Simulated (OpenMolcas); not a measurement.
**C4H8Br2 (SMILES CC(Br)C(C)Br): a chain of runs**

Aim: the energy (HF/6-31G*), then the energy (CASSCF(6,6)/6-31G*), then the energy (CASPT2(6,6)/6-31G*) of C4H8Br2. 

The results are computed with OpenMolcas 26.06.

### Step 1. The system as given

C4H8Br2 has 14 atoms, charge 0, and is taken as a singlet. As SMILES, `CC(Br)C(C)Br`. Geometry: relaxed at GFN2-xTB. This is one conformer, not always the lowest.

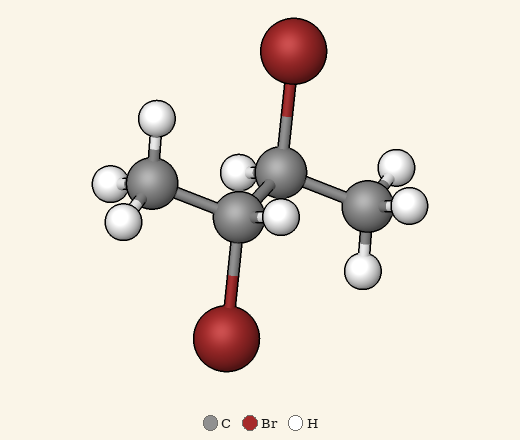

Viewed from a chosen angle; carbon grey, bromine red, hydrogen white.

### Step 2. A single-point energy at HF/6-31G(d) (RICD fitting, Cartesian functions) (run 1)

The input, step1.input:

```
* C4H8Br2 Hartree-Fock
>>> EXPORT MOLCAS_PRINT=2

&GATEWAY
 Coord
 14
 angstrom
 C       -0.097880       0.322350       1.926090
 C        0.318170      -0.313620       0.613700
 Br       2.286420      -0.128250       0.443770
 C       -0.316700       0.314130      -0.614270
 C        0.097290      -0.323640      -1.926010
 Br      -2.285980       0.133950      -0.442700
 H        0.087820       1.395560       1.909440
 H       -1.157560       0.154270       2.109280
 H        0.463530      -0.111890       2.750860
 H        0.136940      -1.391460       0.625640
 H       -0.135070       1.391820      -0.627250
 H       -0.090030      -1.396410      -1.907840
 H        1.157170      -0.157070      -2.109900
 H       -0.464130       0.110270      -2.750810
 Basis=6-31G*
 Group=NoSym
 RICD

&SEWARD

&SCF
 PrOrbitals=1 1
```

Launch:

```
$ export MOLCAS_MEM=1860
$ pymolcas step1.input > step1.log
```

Standard output, cut to the lines that bear on the results:

```text
--- Start Module: gateway ---
[...]
--- Stop Module: gateway /rc=_RC_ALL_IS_WELL_ ---
[...]
--- Start Module: seward ---
[...]
      Basis functions          146
--- Stop Module: seward /rc=_RC_ALL_IS_WELL_ ---
[...]
--- Start Module: scf ---
[...]
       Convergence after  11 Iterations
[...]
::    Total SCF energy                              -5300.3446807567
[...]
      Total spin, S                                     0.0000000000
[...]
      Total electronic charge=  102.000000
      Total            charge=   -0.000000
[...]
      Dipole Moment (debye):
      Origin of the operator (angstrom)=    0.0002    0.0020    0.0004
                   X=  4.2761E-03               Y= -5.1785E-03               Z= -1.3034E-03           Total=  6.8411E-03
      Quadrupole Moment (debye*angstrom):
[...]
--- Stop Module: scf /rc=_RC_ALL_IS_WELL_ ---
[...]
```

Wall time 16 s (1 thread of Arm Neoverse V1, shared host); peak memory 0.11 GiB.

### Step 3. A single-point energy at CASSCF(6,6)/6-31G(d) (RICD fitting, Cartesian functions) (run 2)

The input, step2.input:

```
&GATEWAY
 Coord
 14
 angstrom
 C       -0.097880       0.322350       1.926090
 C        0.318170      -0.313620       0.613700
 Br       2.286420      -0.128250       0.443770
 C       -0.316700       0.314130      -0.614270
 C        0.097290      -0.323640      -1.926010
 Br      -2.285980       0.133950      -0.442700
 H        0.087820       1.395560       1.909440
 H       -1.157560       0.154270       2.109280
 H        0.463530      -0.111890       2.750860
 H        0.136940      -1.391460       0.625640
 H       -0.135070       1.391820      -0.627250
 H       -0.090030      -1.396410      -1.907840
 H        1.157170      -0.157070      -2.109900
 H       -0.464130       0.110270      -2.750810
 Basis = 6-31G*
 Group = NoSym
 RICD

&SEWARD

&RASSCF
 FileOrb = $CurrDir/step1.ScfOrb
 Spin = 1
 Nactel = 6 0 0
 Inactive = 48
 Ras2 = 6
 OrbListing = Nothing
 OrbAppear = Compact
```

Launch:

```
$ export MOLCAS_MEM=1860
$ pymolcas step2.input > step2.log
```

Standard output, cut to the lines that bear on the results:

```text
--- Start Module: gateway ---
[...]
--- Stop Module: gateway /rc=_RC_ALL_IS_WELL_ ---
[...]
--- Start Module: seward ---
[...]
      Basis functions          146
--- Stop Module: seward /rc=_RC_ALL_IS_WELL_ ---
[...]
--- Start Module: rasscf ---
[...]
      Number of active orbitals                  6
[...]
      Spin quantum number                      0.0
[...]
      Active orbitals                            6
[...]
      Number of CSFs                           175
[...]
      Number of root(s) required                 1
[...]
      Convergence after 72 iterations
[...]
      printout of CI-coefficients larger than  0.05 for root  1
      energy=   -5300.379580
      conf/sym  111111     Coeff  Weight
             1  222000  -0.98633 0.97286
            11  220200   0.12182 0.01484
            46  022002   0.05870 0.00345
            47  2uudd0   0.06202 0.00385
      Natural orbitals and occupation numbers for root  1
      sym 1:   1.991204   1.990490   1.963640   0.036053   0.009920   0.008692
      ************************************************************************************************************************
      *                                                    Final results                                                     *
[...]
::    RASSCF root number  1 Total energy:  -5300.37958018
[...]
      Total electronic charge=  102.000000
      Total            charge=   -0.000000
[...]
      Dipole Moment (debye):
      Origin of the operator (angstrom)=    0.0002    0.0020    0.0004
                   X= -2.4771E-01               Y= -9.2068E-03               Z=  5.5546E-03           Total=  2.4794E-01
      Quadrupole Moment (debye*angstrom):
[...]
--- Stop Module: rasscf /rc=_RC_ALL_IS_WELL_ ---
[...]
```

It took 78 s on 1 thread of Arm Neoverse V1, shared host; peak memory 0.11 GiB.

### Step 4. A single-point energy at CASPT2(6,6)/6-31G(d) (RICD fitting, Cartesian functions, ipea shift 0.25 Eh, pt2 variant SS) (run 3)

The input, step3.input:

```
>>> EXPORT MOLCAS_PRINT=2
&GATEWAY
COORD
14
angstrom
C       -0.097880       0.322350       1.926090
C        0.318170      -0.313620       0.613700
Br       2.286420      -0.128250       0.443770
C       -0.316700       0.314130      -0.614270
C        0.097290      -0.323640      -1.926010
Br      -2.285980       0.133950      -0.442700
H        0.087820       1.395560       1.909440
H       -1.157560       0.154270       2.109280
H        0.463530      -0.111890       2.750860
H        0.136940      -1.391460       0.625640
H       -0.135070       1.391820      -0.627250
H       -0.090030      -1.396410      -1.907840
H        1.157170      -0.157070      -2.109900
H       -0.464130       0.110270      -2.750810
BASIS = 6-31G*
GROUP = NoSym
RICD
&SEWARD
&RASSCF
FILEORB = $CurrDir/step2.RasOrb
SPIN = 1
NACTEL = 6 0 0
INACTIVE = 48
RAS2 = 6
ORBLISTING = Nothing
ORBAPPEAR = Compact
&CASPT2
IMAGINARY = 0.2
```

Launch:

```
$ export MOLCAS_MEM=1860
$ pymolcas step3.input > step3.log
```

Standard output, cut to the lines that bear on the results:

```text
--- Start Module: gateway ---
[...]
--- Stop Module: gateway /rc=_RC_ALL_IS_WELL_ ---
[...]
      Basis functions          146
[...]
--- Start Module: rasscf ---
[...]
      Number of active orbitals                  6
[...]
      Spin quantum number                      0.0
[...]
      Active orbitals                            6
[...]
      Number of CSFs                           175
[...]
      Number of root(s) required                 1
[...]
      Convergence after  4 iterations
[...]
      printout of CI-coefficients larger than  0.05 for root  1
      energy=   -5300.379580
      conf/sym  111111     Coeff  Weight
             1  222000  -0.98633 0.97286
            11  220200   0.12182 0.01484
            46  022002   0.05870 0.00345
            47  2uudd0   0.06202 0.00385
      Natural orbitals and occupation numbers for root  1
      sym 1:   1.991204   1.990490   1.963640   0.036054   0.009920   0.008692
      ************************************************************************************************************************
      *                                                    Final results                                                     *
[...]
::    RASSCF root number  1 Total energy:  -5300.37958018
[...]
      Total electronic charge=  102.000000
      Total            charge=   -0.000000
[...]
      Dipole Moment (debye):
      Origin of the operator (angstrom)=    0.0002    0.0020    0.0004
                   X= -2.4772E-01               Y= -9.2017E-03               Z=  5.5533E-03           Total=  2.4795E-01
      Quadrupole Moment (debye*angstrom):
[...]
--- Stop Module: rasscf /rc=_RC_ALL_IS_WELL_ ---
[...]
--- Start Module: caspt2 ---
[...]
      E2 (Variational):          -0.6380336703
      Total energy:           -5301.0176138497
[...]
      Reference weight:           0.80844
[...]
::    CASPT2 Root  1     Total energy:  -5301.01761385
[...]
--- Stop Module: caspt2 /rc=_RC_ALL_IS_WELL_ ---
[...]
```

Run time: 20 s. Hardware: 1 thread of Arm Neoverse V1, shared host; peak memory 0.18 GiB.

### Step 5. Summary of results

| quantity | value |
| --- | --- |
| run 1, HF/6-31G*: total energy | -5300.34468 Eh |
| run 1, HF/6-31G*: dipole moment | 0.01 D |
| run 1, HF/6-31G*: HOMO energy | -10.84 eV |
| run 1, HF/6-31G*: LUMO energy | 3.15 eV |
| run 1, HF/6-31G*: HOMO–LUMO gap | 13.99 eV |
| run 2, CASSCF(6,6)/6-31G*: total energy | -5300.37958 Eh |
| run 2, CASSCF(6,6)/6-31G*: dipole moment (CASSCF density) | 0.25 D |
| run 3, CASPT2(6,6)/6-31G*: total energy | -5301.01761 Eh |
| run 3, CASPT2(6,6)/6-31G*: dipole moment (CASSCF density) | 0.25 D |

The shape has a centre of inversion, so the dipole (run 2, CASSCF(6,6)/6-31G*) should vanish: the solution has broken the symmetry. Mulliken charges (run 3, CASPT2(6,6)/6-31G*) of the CASSCF density run from -0.49 on C5 to +0.23 on H10.
